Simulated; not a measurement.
# BiP: relaxing a made-up structure

Starting from a made-up structure for BiP, the aim is the relaxed cell, its shortest contacts and, where a second run follows, its electronic structure.

Method: DFT, PBE, plane-wave PAW, files of the set soft_1, scalar-relativistic, no spin, cell and ions relaxed at zero pressure; PAW set soft_1, in the first sound run; inputs show where later runs differ.

### Step 1. The structure

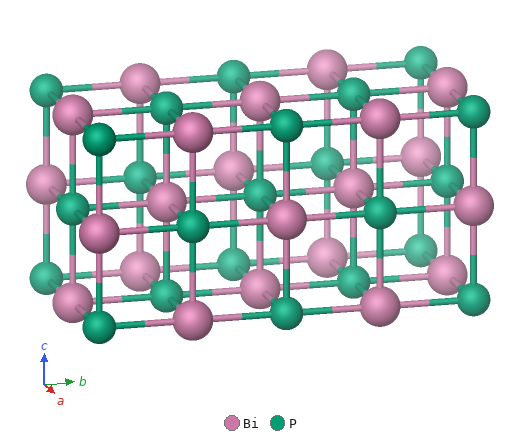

The starting structure, seen slightly off an axis (bismuth pink, phosphorus teal). 1×2×1 cells are drawn. This picture shows the conventional cell, with its axes. Some periodic images of atoms are drawn too.

### Step 2. Relaxation of the guess

The guess takes its coordinates from another compound and its volume from a rule, so the cell and any free coordinates are relaxed together.

Input file input.yaml:

```yaml
crystal:
  lattice:
    - [0.0, 2.881, 2.881]
    - [2.881, 0.0, 2.881]
    - [2.881, 2.881, 0.0]
  atoms:
    - { symbol: Bi, position: [0.5, 0.5, 0.5] }
    - { symbol: P, position: [0.0, 0.0, 0.0] }
kpoints:
  mp_grid: { grid: [8, 8, 8] }
scf:
  occupations: { method: fermi_dirac, width: 0.05 }
hamiltonian:
  xc: pbe
  pseudopotentials: { kind: paw, paw: { folder: soft_1 } }
relax:
  f_tol: 0.015
  max_steps: 70
  cell: {}
output:
  forces: true
  stress: true
```

Command:

```bash
$ dft run input.yaml --threads 4 --pin off --max-ram 8192MiB --backend cpu --events-out ev --progress --plain --runs-dir out
```

Numbers of over 12 decimals in the logs are rounded to 6 here.

Log:

```text
Engine: dft, x86_64-unknown-linux-gnu
Pseudopotentials: kind: paw
Pseudopotential: Bi, paw, valence charge 15, recommended cutoff 420 eV (normal), soft_1/Bi.paw
Pseudopotential: P, paw, valence charge 5, recommended cutoff 420 eV (normal), soft_1/P.paw
Functional definition: PBE
  parameter kappa = 0.804
  parameter beta = 0.066725
  exchange = pbe_x(kappa = kappa, mu = beta*pi^2/3)
  correlation = pbe_c(beta = beta)
Crystal: 2 atoms, lattice volume = 47.826 Å³
Basis set: ecut = 420 eV, 941 PW (Γ), exchange–correlation on 60×60×60 points (8 copies of the dense FFT grid, shifted against one another)
Bands: 14, of which v1, the nominal top of the filled ones, is band 10 counted from 1 (9 counted from 0)
Symmetry: 48 space group operations
Space group: Fm-3m (ITA 225), of the structure as read, at distance tolerance 3.6e-5 Å
k-points: 29 of 512
Non-local potential: Bi, projectors of the file, l = 0: 2, l = 1: 2, l = 2: 2, l = 3: 1
Non-local potential: P, projectors of the file, l = 0: 2, l = 1: 2, l = 2: 1
PAW form: soft (Blöchl's): semilocal exchange-correlation on the pseudo side does not see the compensation charge
PAW one-centre angular grid: Bi, 590 points (default); XC on 64 Gauss nodes
PAW one-centre angular grid: P, 110 points (default); XC on 64 Gauss nodes
Initial density: superposition of atomic densities (chi_scale 0.1, normalization cell, long waves kept (reshape's long-wave potential 0.00 eV rms))
Initial wavefunctions: pseudopotential atomic-orbital guess
Functional: x = pbe(κ = 0.804, μ = 0.219515), c = pbe(β = 0.066725)
SCF iter   1: F=—  HF=-13154.929616 eV  |F-HF|=—  |Δ(HF+E_count)|=         —  Δρ=3.14e-2  dr2=9.83e-1  ethr=3.10e-3  ⟨swp⟩=6.4  Hψ=2601  notcnv=0
preconditioner: auto → Kerker (q_TF=auto, 2.359 Å⁻¹)  [metal: Δε(μ)=0.022 eV  Ē_g=17.932 eV  σ=0.050 eV  W_gap=0.11  n_scr=14 (ndim 8)  ℏωp=24.0 eV  f_vac=0.000  D(μ)=0.16/eV (n_scr^D=0)]
SCF iter   2: F=—  HF=-13154.724583 eV  |F-HF|=—  |Δ(HF+E_count)|=   2.05e-1  Δρ=1.63e-2  dr2=2.40e-1  ethr=3.10e-3  ⟨swp⟩=2.0  Hψ=749  notcnv=0
SCF iter   3: F=—  HF=-13154.673514 eV  |F-HF|=—  |Δ(HF+E_count)|=   5.11e-2  Δρ=3.55e-3  dr2=4.62e-3  ethr=1.20e-3  ⟨swp⟩=2.2  Hψ=600  notcnv=0
SCF iter   4: F=—  HF=-13154.675465 eV  |F-HF|=—  |Δ(HF+E_count)|=   1.95e-3  Δρ=6.09e-4  dr2=2.16e-4  ethr=2.31e-5  ⟨swp⟩=2.1  Hψ=617  notcnv=0
SCF iter   5: F=—  HF=-13154.675638 eV  |F-HF|=—  |Δ(HF+E_count)|=   1.73e-4  Δρ=1.86e-4  dr2=2.88e-5  ethr=1.08e-6  ⟨swp⟩=2.8  Hψ=669  notcnv=0
SCF iter   6: F=—  HF=-13154.675619 eV  |F-HF|=—  |Δ(HF+E_count)|=   1.89e-5  Δρ=6.53e-5  dr2=2.71e-6  ethr=1.44e-7  ⟨swp⟩=2.2  Hψ=690  notcnv=0
SCF iter   7: F=-13154.675620 eV  HF=-13154.675620 eV  |F-HF|=2.46e-9  |Δ(HF+E_count)|=   1.40e-6  Δρ=9.23e-6  dr2=4.19e-8  ethr=5.00e-10  ⟨swp⟩=4.0  Hψ=1748  notcnv=0
SCF 1 converged in 7 iterations: F = -13154.675620 eV  dr2 = 4.19e-8
  greatest PAW one-centre occupation: 0.989 electrons in one spin orbital (limit 2), on the Bi atom at site 0 (counted from 0), in its partial waves of l = 2
relax step   1: F+E_penalty+E_count = -13154.67562043 eV  Δ(F+E_penalty+E_count) = +0.000e0 eV  max|allowed force component| = 1.196e-28 eV/Å  Δτ_max = 0.0000 Å  P = +3.485 GPa  Ω = 47.826 Å³  (7 SCF iters, dr2 threshold 1.00e-7 eV, accepted)
Crystal: 2 atoms, lattice volume = 52.407 Å³
Basis set: ecut = 420 eV, 965 PW (Γ), exchange–correlation on 60×60×60 points (8 copies of the dense FFT grid, shifted against one another)
Initial density: handed on by an earlier stage of this run
Initial wavefunctions: those handed on with the density
iter 1 solved again at ethr=4.27e-5 eV; its pass at ethr=3.10e-3 eV (dr2=8.53e-3 eV) is discarded
SCF iter   1: F=—  HF=-13154.676965 eV  |F-HF|=—  |Δ(HF+E_count)|=         —  Δρ=2.85e-3  dr2=8.53e-3  ethr=4.27e-5  ⟨swp⟩=2.0  Hψ=3153  notcnv=0
preconditioner: auto → Kerker (q_TF=auto, 2.324 Å⁻¹)  [metal: Δε(μ)=0.103 eV  Ē_g=9.168 eV  σ=0.050 eV  W_gap=0.44  n_scr=14 (ndim 8)  ℏωp=16.2 eV  f_vac=0.000  D(μ)=0.39/eV (n_scr^D=0)]
SCF iter   2: F=—  HF=-13154.675743 eV  |F-HF|=—  |Δ(HF+E_count)|=   1.22e-3  Δρ=1.62e-3  dr2=2.45e-3  ethr=4.27e-5  ⟨swp⟩=1.0  Hψ=406  notcnv=0
SCF iter   3: F=—  HF=-13154.675775 eV  |F-HF|=—  |Δ(HF+E_count)|=   3.18e-5  Δρ=5.80e-4  dr2=2.94e-4  ethr=1.22e-5  ⟨swp⟩=1.4  Hψ=454  notcnv=0
SCF iter   4: F=—  HF=-13154.675888 eV  |F-HF|=—  |Δ(HF+E_count)|=   1.13e-4  Δρ=9.16e-5  dr2=3.85e-6  ethr=1.47e-6  ⟨swp⟩=2.2  Hψ=538  notcnv=0
SCF iter   5: F=—  HF=-13154.675902 eV  |F-HF|=—  |Δ(HF+E_count)|=   1.47e-5  Δρ=2.13e-5  dr2=1.88e-7  ethr=1.00e-9  ⟨swp⟩=4.0  Hψ=1755  notcnv=0
SCF iter   6: F=-13154.675903 eV  HF=-13154.675903 eV  |F-HF|=1.07e-8  |Δ(HF+E_count)|=   5.92e-7  Δρ=3.73e-6  dr2=6.26e-9  ethr=9.39e-10  ⟨swp⟩=3.0  Hψ=1473  notcnv=0
SCF 2 converged in 6 iterations: F = -13154.675903 eV  dr2 = 6.26e-9
relax step   2: F+E_penalty+E_count = -13154.67590295 eV  Δ(F+E_penalty+E_count) = -2.825e-4 eV  max|allowed force component| = 3.001e-29 eV/Å  Δτ_max = 0.0000 Å  P = -2.939 GPa  Ω = 52.407 Å³  energy of the carried Pulay correction = -3.523e-4 eV  (6 SCF iters, dr2 threshold 2.00e-7 eV, accepted)
Crystal: 2 atoms, lattice volume = 50.207 Å³
iter 1 solved again at ethr=9.17e-6 eV; its pass at ethr=3.10e-3 eV (dr2=1.83e-3 eV) is discarded
SCF iter   1: F=—  HF=-13154.698803 eV  |F-HF|=—  |Δ(HF+E_count)|=         —  Δρ=1.34e-3  dr2=1.77e-3  ethr=9.17e-6  ⟨swp⟩=2.0  Hψ=3140  notcnv=0
preconditioner: auto → Kerker (q_TF=auto, 2.340 Å⁻¹)  [metal: Δε(μ)=0.031 eV  Ē_g=18.095 eV  σ=0.050 eV  W_gap=0.15  n_scr=14 (ndim 8)  ℏωp=23.4 eV  f_vac=0.000  D(μ)=0.40/eV (n_scr^D=0)]
SCF iter   2: F=—  HF=-13154.698506 eV  |F-HF|=—  |Δ(HF+E_count)|=   2.97e-4  Δρ=7.49e-4  dr2=4.99e-4  ethr=8.87e-6  ⟨swp⟩=1.0  Hψ=406  notcnv=0
SCF iter   3: F=—  HF=-13154.698477 eV  |F-HF|=—  |Δ(HF+E_count)|=   2.89e-5  Δρ=2.53e-4  dr2=5.13e-5  ethr=2.50e-6  ⟨swp⟩=1.7  Hψ=461  notcnv=0
SCF iter   4: F=—  HF=-13154.698495 eV  |F-HF|=—  |Δ(HF+E_count)|=   1.76e-5  Δρ=3.94e-5  dr2=6.99e-7  ethr=2.56e-7  ⟨swp⟩=2.4  Hψ=533  notcnv=0
SCF iter   5: F=-13154.698497 eV  HF=-13154.698496 eV  |F-HF|=8.69e-8  |Δ(HF+E_count)|=   1.59e-6  Δρ=9.58e-6  dr2=3.59e-8  ethr=1.00e-9  ⟨swp⟩=5.0  Hψ=1495  notcnv=0
SCF 3 converged in 5 iterations: F = -13154.698497 eV  dr2 = 3.59e-8
relax step   3: F+E_penalty+E_count = -13154.69849651 eV  Δ(F+E_penalty+E_count) = -2.259e-2 eV  max|allowed force component| = 2.980e-29 eV/Å  Δτ_max = 0.0000 Å  P = -0.227 GPa  Ω = 50.207 Å³  energy of the carried Pulay correction = -1.872e-4 eV  (5 SCF iters, dr2 threshold 2.00e-7 eV, accepted)
Crystal: 2 atoms, lattice volume = 50.049 Å³
iter 1 solved again at ethr=5.49e-8 eV; its pass at ethr=3.10e-3 eV (dr2=1.10e-5 eV) is discarded
SCF iter   1: F=—  HF=-13154.698627 eV  |F-HF|=—  |Δ(HF+E_count)|=         —  Δρ=9.66e-5  dr2=9.17e-6  ethr=5.49e-8  ⟨swp⟩=3.0  Hψ=2952  notcnv=0
preconditioner: auto → Kerker (q_TF=auto, 2.342 Å⁻¹)  [metal: Δε(μ)=0.042 eV  Ē_g=18.109 eV  σ=0.050 eV  W_gap=0.21  n_scr=14 (ndim 8)  ℏωp=23.5 eV  f_vac=0.000  D(μ)=0.44/eV (n_scr^D=0)]
SCF iter   2: F=—  HF=-13154.698625 eV  |F-HF|=—  |Δ(HF+E_count)|=   1.72e-6  Δρ=5.57e-5  dr2=2.74e-6  ethr=4.59e-8  ⟨swp⟩=1.0  Hψ=407  notcnv=0
SCF iter   3: F=—  HF=-13154.698625 eV  |F-HF|=—  |Δ(HF+E_count)|=   8.79e-8  Δρ=2.05e-5  dr2=3.46e-7  ethr=1.37e-8  ⟨swp⟩=1.3  Hψ=425  notcnv=0
SCF iter   4: F=-13154.698625 eV  HF=-13154.698625 eV  |F-HF|=4.73e-9  |Δ(HF+E_count)|=   1.33e-7  Δρ=2.97e-6  dr2=4.72e-9  ethr=6.44e-10  ⟨swp⟩=5.0  Hψ=1340  notcnv=0
SCF 4 converged in 4 iterations: F = -13154.698625 eV  dr2 = 4.72e-9
relax step   4: F+E_penalty+E_count = -13154.69862501 eV  Δ(F+E_penalty+E_count) = -1.285e-4 eV  max|allowed force component| = 1.262e-29 eV/Å  Δτ_max = 0.0000 Å  P = -0.008 GPa  Ω = 50.049 Å³  energy of the carried Pulay correction = -1.751e-4 eV  (4 SCF iters, dr2 threshold 1.29e-7 eV, accepted)
Initial wavefunctions: pseudopotential atomic-orbital guess (no wavefunctions were taken with the density)
iter 1 solved again at ethr=1.64e-7 eV; its pass at ethr=3.10e-3 eV (dr2=3.27e-5 eV) is discarded
SCF iter   1: F=—  HF=-13154.698696 eV  |F-HF|=—  |Δ(HF+E_count)|=         —  Δρ=1.72e-4  dr2=4.03e-7  ethr=1.64e-7  ⟨swp⟩=4.4  Hψ=4026  notcnv=0
preconditioner: auto → Kerker (q_TF=auto, 2.342 Å⁻¹)  [metal: Δε(μ)=0.043 eV  Ē_g=18.110 eV  σ=0.050 eV  W_gap=0.21  n_scr=14 (ndim 8)  ℏωp=23.5 eV  f_vac=0.000  D(μ)=0.44/eV (n_scr^D=0)]
SCF iter   2: F=—  HF=-13154.698782 eV  |F-HF|=—  |Δ(HF+E_count)|=   8.64e-5  Δρ=8.72e-5  dr2=1.04e-7  ethr=2.02e-9  ⟨swp⟩=2.0  Hψ=532  notcnv=0
SCF iter   3: F=—  HF=-13154.698817 eV  |F-HF|=—  |Δ(HF+E_count)|=   3.47e-5  Δρ=3.42e-6  dr2=7.67e-10  ethr=5.20e-10  ⟨swp⟩=2.0  Hψ=598  notcnv=0
SCF iter   4: F=—  HF=-13154.698817 eV  |F-HF|=—  |Δ(HF+E_count)|=   4.07e-8  Δρ=6.19e-7  dr2=1.13e-10  ethr=3.84e-12  ⟨swp⟩=2.1  Hψ=572  notcnv=0
SCF iter   5: F=-13154.698817 eV  HF=-13154.698817 eV  |F-HF|=1.09e-11  |Δ(HF+E_count)|=   1.04e-9  Δρ=1.14e-7  dr2=7.44e-12  ethr=1.00e-12  ⟨swp⟩=6.7  Hψ=1767  notcnv=0
SCF 5 converged in 5 iterations: F = -13154.698817 eV  dr2 = 7.44e-12
relax step   5: F+E_penalty+E_count = -13154.69881722 eV  Δ(F+E_penalty+E_count) = -1.922e-4 eV  max|allowed force component| = 1.059e-29 eV/Å  Δτ_max = 0.0000 Å  P = -0.005 GPa  Ω = 50.049 Å³  stress off target by 5.17e-3 GPa  SCF on the basis re-selected at this cell (its energy is not comparable with the rows above)  (5 SCF iters)
basis re-selected at this cell: Δ(F+E_penalty+E_count) = -1.922e-4 eV, ΔP = +0.003 GPa vs the last step (what re-selecting the basis moved, of the pressure what is left beyond the Pulay correction that the steps carried, after the strain that the cell walked since its last selection, with what the two solves' SCF thresholds leave and, on support functions, any second-order correction that the steps lacked; it is no m [...]
SCF converged after 5 iterations
Free energy (F): -13154.698817 eV
Harris-Foulkes:  -13154.698817 eV  (|F-HF|=1.09e-11)
Internal energy: -13154.695306 eV  (E = F + TS)
E sigma→0 (E₀):  -13154.697062 eV
Entropy (-TS):   -0.003511 eV (-1.755 meV/atom)
Fermi energy:    10.042886 eV
--- Per-component energies (eV) ---
  E_band       = -88.357600
  E_kinetic    = 319.031076
  E_local      = -1360.652864  (includes V_loc(G=0)·N_el)
  E_nonlocal   = 441.305560
  E_hartree    = 501.781737
  E_xc         = -224.176638
  E_vxc        = -191.578734  (∫ρ·V_xc dr)
  E_paw        = -11220.097438  (= ΣΔE_a)
  E_vpaw       = -300.026266  (= ΣTr[D̂ρ^β])
  E_aug_tail   = 0.000205  (compensation charges beyond the density's cutoff)
  E_ewald      = -1611.886945
  E_smearing   = -0.003511  (= −TS)
  E_closure    = -0.000000  (closes the sum)
  Σ components = -13154.698817   (vs F -13154.698817, Δ=0.00e0)
--- Forces (eV/Å), atoms counted from 1 ---
  atom   1  Bi     0.00000000    -0.00000000    -0.00000000
  atom   2  P     -0.00000000     0.00000000     0.00000000
  max |Σ_I F_I| component: 2.09e-29 eV/Å
--- Stress (GPa, compression-positive) ---
       -0.005172      -0.000000      -0.000000
       -0.000000      -0.005172      -0.000000
       -0.000000       0.000000      -0.005172
  P = ⅓ Tr σ = -0.0052 GPa (-0.052 kbar)
--- Relaxed structure (4 steps of the walk, 4 accepted, 1 SCFs on fresh bases) ---
  F+E_penalty+E_count = -13154.69881722 eV   max|allowed force component| = 1.059e-29 eV/Å   (the final SCF, on the basis selected at the relaxed cell)
  cell:  # Å, volume = 50.0487 Å³
    - [0, 2.924967, 2.924967]
    - [2.924967, 0, 2.924967]
    - [2.924967, 2.924967, 0]
  atoms:
    - { symbol: Bi, position: [0.5, 0.5, 0.5] }
    - { symbol: P, position: [0, 0, 0] }
```

It took 1.3 s on 4 threads of Intel Xeon Platinum 8488C (Sapphire Rapids), shared host; peak memory 0.4 GiB; 4 s of CPU time.

The steps of the relaxation:

| step | energy less that of the first step (eV) | largest force component (eV/Å) | pressure (GPa) | volume (Å³) |
| --- | --- | --- | --- | --- |
| 1 | 0.0000 | 0.0000 | 3.48 | 47.83 |
| 2 | -0.0003 | 0.0000 | -2.94 | 52.41 |
| 3 | -0.0229 | 0.0000 | -0.23 | 50.21 |
| 4 | -0.0230 | 0.0000 | -0.01 | 50.05 |
| 5* | -0.0232 | 0.0000 | -0.01 | 50.05 |

Relaxation steps marked * repeat the geometry before them on a plane-wave basis chosen anew for their cell, so energy and pressure can jump there.

The run keeps the 48 symmetry operations that it works with, so distortions that break them were not tested.

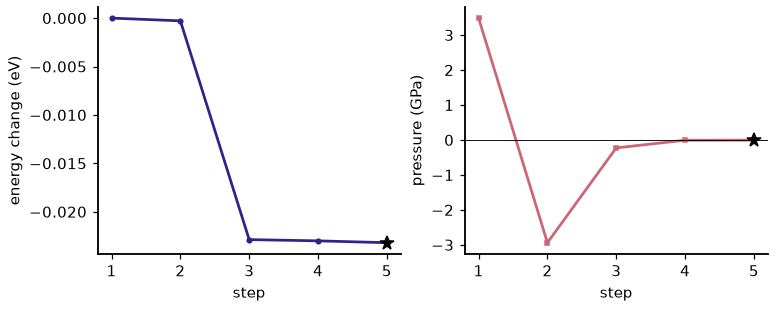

Energy and pressure along the relaxation. Stars mark steps on a basis chosen anew.

| conventional cell, symmetrised | before | after | change |
| --- | --- | --- | --- |
| a (Å) | 5.762 | 5.850 | +1.5 % |
| b (Å) | 5.762 | 5.850 | +1.5 % |
| c (Å) | 5.762 | 5.850 | +1.5 % |
| volume (Å³/atom) | 23.91 | 25.02 | +4.6 % |

Final coordinates:

```xyz
2
Lattice="0.0000 2.9250 2.9250 2.9250 0.0000 2.9250 2.9250 2.9250 0.0000" Properties=species:S:1:pos:R:3 pbc="T T T"
Bi    2.9250    2.9250    2.9250
P     0.0000    0.0000    0.0000
```

This step gave:

| Quantity | Value |
| --- | --- |
| free energy | -13154.6988 eV |
| energy at zero smearing | -13154.6971 eV |
| smearing term TS | 0.003511 eV |
| Fermi energy | 10.04 eV |
| gap by band count | 0.04296 eV |
| electrons | 20 |
| symmetry operations | 48 |
| pressure | -0.005172 GPa |

Shortest distances by pair of elements, guess and relaxed (not always the same contact):

| pair | guess (Å) | relaxed (Å) |
| --- | --- | --- |
| Bi–P | 2.881 | 2.925 |
| Bi–Bi | 4.074 | 4.137 |
| P–P | 4.074 | 4.137 |

The relaxation ends with a pressure of -0.01 GPa.

(Continued in part 2 of 2.)

[Logs are printed without paths, hosts, clocks, repeated set-up lines and the standing remarks that a program may print on its own settings, such as how far it seeks lower states.]

[Hosts, paths, dates, database ids (printed as entryN), source tags and the programs' standing remarks are cut or masked in the printed files.]
